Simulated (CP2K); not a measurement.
# Two attempts at C3H8S2 (bis(methylthio)methane)

Aim: energy and gradient of C3H8S2 (bis(methylthio)methane) at PDG.

Program for the calculation: CP2K 2026.2.

3 further runs of the same task are left out: 2 that didn't finish, 1 set aside as unsound or not needed.

## 1. The structure to begin with

C3H8S2 has 13 atoms, charge 0, and is taken as a singlet. SMILES: `CSCSC`. Geometry: relaxed at GFN2-xTB. This is one conformer, not always the lowest.

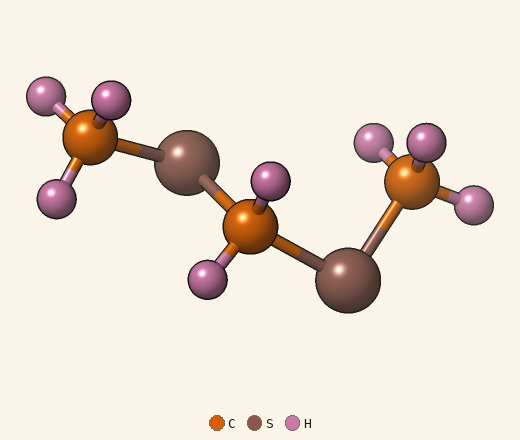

The structure, seen from a chosen angle (carbon orange, sulfur brown, hydrogen pink).

## 2. The input as first written

Input file qs.inp:

```
&GLOBAL
  PROJECT_NAME qs
  RUN_TYPE ENERGY_FORCE
  PRINT_LEVEL MEDIUM
&END GLOBAL

&FORCE_EVAL
  METHOD Quickstep
  &DFT
    ! Quickstep
    &QS
      METHOD PDG
      EPS_DEFAULT 1.0E-10
      &SE
        &COULOMB
          CUTOFF [angstrom] 50
          RC_RANGE [angstrom] 0
        &END COULOMB
        &EXCHANGE
          CUTOFF [angstrom] 50
          RC_RANGE [angstrom] 0
        &END EXCHANGE
      &END SE
    &END QS
    &POISSON
      PERIODIC NONE
      POISSON_SOLVER ANALYTIC
    &END POISSON
    &SCF
      SCF_GUESS ATOMIC
      EPS_SCF 1.0E-07
      MAX_SCF 80
      ADDED_MOS 2
      &DIAGONALIZATION
        ALGORITHM STANDARD
      &END DIAGONALIZATION
      &MIXING
        METHOD DIRECT_P_MIXING
        ALPHA 0.4
      &END MIXING
    &PRINT
      &MOMENTS
        PERIODIC F
        REFERENCE COM
        MAX_MOMENT 1
      &END MOMENTS
      &MO ON
        ENERGIES T
        OCCUPATION_NUMBERS T
        NDIGITS 6
        &EACH
          QS_SCF 0
        &END EACH
        ADD_LAST NUMERIC
      &END MO
      &HIRSHFELD OFF
      &END HIRSHFELD
    &END PRINT
  &END DFT
  ! atoms, cell and kinds
  &SUBSYS
    &CELL
      ABC 12.2 12.6 12.7
      PERIODIC NONE
    &END CELL
    &COORD
      C     -1.482760     1.112460     1.693280
      S     -0.986820     1.860860     0.117920
      C      0.297770     0.691150    -0.362830
      S     -0.353800    -0.992090    -0.691140
      C      1.162340    -1.713930    -1.370880
      H     -2.280850     1.727220     2.094500
      H     -0.636000     1.104710     2.374130
      H     -1.840220     0.104250     1.505700
      H      1.045370     0.627400     0.428200
      H      0.738090     1.074080    -1.281600
      H      1.437130    -1.193770    -2.284520
      H      0.939490    -2.753440    -1.586860
      H      1.960260    -1.648910    -0.635900
    &END COORD
    &TOPOLOGY
      &CENTER_COORDINATES
      &END CENTER_COORDINATES
    &END TOPOLOGY
  &END SUBSYS
  ! extra output
  &PRINT
    &FORCES ON
    &END FORCES
  &END PRINT
&END FORCE_EVAL
```

Launch:

```console
$ OMP_NUM_THREADS=1 cp2k.psmp -i qs.inp -o qs.out
```

The log of the run:

```text
Possible matches for unknown subsection

 MOMENTS

   subsection MOMENTS in section %__ROOT__%FORCE_EVAL%DFT%ENERGY_CORRECTION%PRINT score:  110
   subsection MOMENTS in section %__ROOT__%FORCE_EVAL%DFT%REAL_TIME_PROPAGATION%PRINT score:  110
   subsection MOMENTS in section %__ROOT__%FORCE_EVAL%DFT%PRINT score:  110
   subsection MOMENTS_FT in section %__ROOT__%FORCE_EVAL%DFT%REAL_TIME_PROPAGATION%PRINT score:  107
   enum SILENT in section %__ROOT__%GLOBAL%PRINT for keyword _SECTION_PARAMETERS_ score:  106

 *******************************************************************************
 *   ___                                                                       *
 *  /   \                                                                      *
 * [ABORT]                                                                     *
 *  \___/               unknown subsection MOMENTS of section PRINT            *
 *    |                                                                        *
 *  O/|                                                                        *
 * /| |                                                                        *
 * / \                                               input/input_parsing.F:192 *
 *******************************************************************************

 ===== Routine Calling Stack =====

            6 section_vals_parse
            5 section_vals_parse
            4 section_vals_parse
            3 section_vals_parse
            2 section_vals_parse
            1 read_input

--------------------------------------------------------------------------
```

Run time: 0.97 s. Hardware: 1 thread of Intel Xeon at 2.60GHz (Ice Lake), shared host; peak memory 0.16 GiB.

## 3. What went wrong

The program refused the input.

The log says `\___/               unknown subsection MOMENTS of section PRINT`. What is wrong: a section of the input isn't closed.

## 4. Second attempt

Input file run.inp:

```
&GLOBAL
  PROJECT_NAME run
  RUN_TYPE ENERGY_FORCE
  PRINT_LEVEL MEDIUM
&END GLOBAL

&FORCE_EVAL
  METHOD Quickstep
  &DFT
    CHARGE 0
    MULTIPLICITY 1
    &QS
      METHOD PDG
      EPS_DEFAULT 1.0E-10
      &SE
        &COULOMB
          CUTOFF [angstrom] 50
          RC_RANGE [angstrom] 0
        &END COULOMB
        &EXCHANGE
          CUTOFF [angstrom] 50
          RC_RANGE [angstrom] 0
        &END EXCHANGE
      &END SE
    &END QS
    &POISSON
      PERIODIC NONE
      POISSON_SOLVER ANALYTIC
    &END POISSON
    &SCF
      SCF_GUESS ATOMIC
      EPS_SCF 1.0E-07
      MAX_SCF 80
      ADDED_MOS 2
      &DIAGONALIZATION
        ALGORITHM STANDARD
      &END DIAGONALIZATION
      &MIXING
        METHOD DIRECT_P_MIXING
        ALPHA 0.4
      &END MIXING
    &END SCF
    &PRINT
      &MOMENTS
        PERIODIC F
        REFERENCE COM
        MAX_MOMENT 1
      &END MOMENTS
      &MO ON
        ENERGIES T
        OCCUPATION_NUMBERS T
        NDIGITS 6
        &EACH
          QS_SCF 0
        &END EACH
        ADD_LAST NUMERIC
      &END MO
      &HIRSHFELD OFF
      &END HIRSHFELD
    &END PRINT
  &END DFT
  &SUBSYS
    &CELL
      ABC [angstrom] 12.2 12.6 12.7
      PERIODIC NONE
    &END CELL
    &COORD
      C     -1.482760     1.112460     1.693280
      S     -0.986820     1.860860     0.117920
      C      0.297770     0.691150    -0.362830
      S     -0.353800    -0.992090    -0.691140
      C      1.162340    -1.713930    -1.370880
      H     -2.280850     1.727220     2.094500
      H     -0.636000     1.104710     2.374130
      H     -1.840220     0.104250     1.505700
      H      1.045370     0.627400     0.428200
      H      0.738090     1.074080    -1.281600
      H      1.437130    -1.193770    -2.284520
      H      0.939490    -2.753440    -1.586860
      H      1.960260    -1.648910    -0.635900
    &END COORD
    &TOPOLOGY
      &CENTER_COORDINATES
      &END CENTER_COORDINATES
    &END TOPOLOGY
  &END SUBSYS
  &PRINT
    &FORCES ON
    &END FORCES
  &END PRINT
&END FORCE_EVAL
```

Launch:

```console
$ OMP_NUM_THREADS=1 cp2k.psmp -i run.inp -o run.out
```

The log of the run:

```text
CP2K| version string:                                       CP2K version 2026.2
[...]
 GLOBAL| Method name                                                        CP2K
[...]
 GLOBAL| Run type                                                   ENERGY_FORCE
[...]
                             - Atoms:                                         13
[...]
                             - Spherical basis functions:                     28
[...]
 Number of electrons:                                                         32
[...]
     1 P_Mix/Diag. 0.40E+00    0.0     0.79550285       -23.0107044667 -2.30E+01
[...]
    22 DIIS/Diag.  0.24E-07    0.0     0.00000006       -30.3083862358 -1.49E-13
  *** SCF run converged in    22 steps ***
  Core-core repulsion energy [eV]:                           2249.60351381056307
  Core Hamiltonian energy [eV]:                             -1249.83694060495031
  Two-electron integral energy [eV]:                        -3648.99941028130343
  Electronic energy [eV]:                                   -3074.33664574560180
  Total energy [eV]:                                         -824.73313193503884
  Atomic reference energy [eV]:                               823.98743918632113
  Heat of formation [kcal/mol]:                               -17.19608466214700
[...]
 SE_DIPOLE| Moment [Debye]         -1.40101116       0.50618808      -0.47002115
 SE_DIPOLE| Derivative [a.u.]       0.00000000       0.00000000       0.00000000
 ENERGY| Total FORCE_EVAL ( QS ) energy [hartree]            -30.308386235796888
 FORCES| Atomic forces [hartree/bohr]
 FORCES|   Atom     x               y               z               |f|
 FORCES|      1  7.33343660E-03  1.20063804E-02 -2.00846032E-02   2.45219035E-02
 FORCES|      2  1.89996415E-03 -8.66327538E-03 -3.17234222E-03   9.41944580E-03
 FORCES|      3 -2.48362203E-02 -7.82280424E-03  2.06247315E-03   2.61206413E-02
 FORCES|      4 -4.46847023E-04  1.21486063E-02  2.61720553E-03   1.24353557E-02
 FORCES|      5 -1.97670814E-02  9.53734765E-03  9.57434644E-03   2.39450750E-02
 FORCES|      6 -1.67530432E-03 -4.11788925E-03  7.12321122E-03   8.39665377E-03
 FORCES|      7 -4.96764420E-03 -4.20210002E-03  6.59605217E-03   9.26515180E-03
 FORCES|      8 -1.89861533E-03 -3.31952567E-03  8.90823339E-03   9.69435985E-03
 FORCES|      9  1.19618344E-02  1.49727526E-03  5.67956709E-04   1.20685497E-02
 FORCES|     10  1.16405007E-02  4.58717909E-03 -4.12328898E-03   1.31736472E-02
 FORCES|     11  7.23202875E-03 -5.18933572E-03 -1.21473835E-03   8.98370938E-03
 FORCES|     12  7.70937796E-03 -2.57300505E-03 -3.24158789E-03   8.75001460E-03
 FORCES|     13  5.81457007E-03 -3.88885334E-03 -5.61291796E-03   8.96868181E-03
[...]
```

Run time: 1.1 s. Hardware: 1 thread of Intel Xeon at 2.60GHz (Ice Lake), shared host; peak memory 0.18 GiB.

## 5. Summary of results

At PDG:

```
                                               quantity           value
                                           total energy    -30.30839 Eh
dipole moment (of the density that the program reports)          1.56 D
                    HOMO energy (Hartree–Fock orbitals)        -8.35 eV
                    LUMO energy (Hartree–Fock orbitals)         0.22 eV
                  HOMO–LUMO gap (Hartree–Fock orbitals)         8.58 eV
              heat of formation at this unrelaxed shape  -17.2 kcal/mol
                               largest force on an atom      1.343 eV/Å
```

**Reading.** The largest force is 1.34 eV/Å: the shape isn't a stationary point for this species at this level.
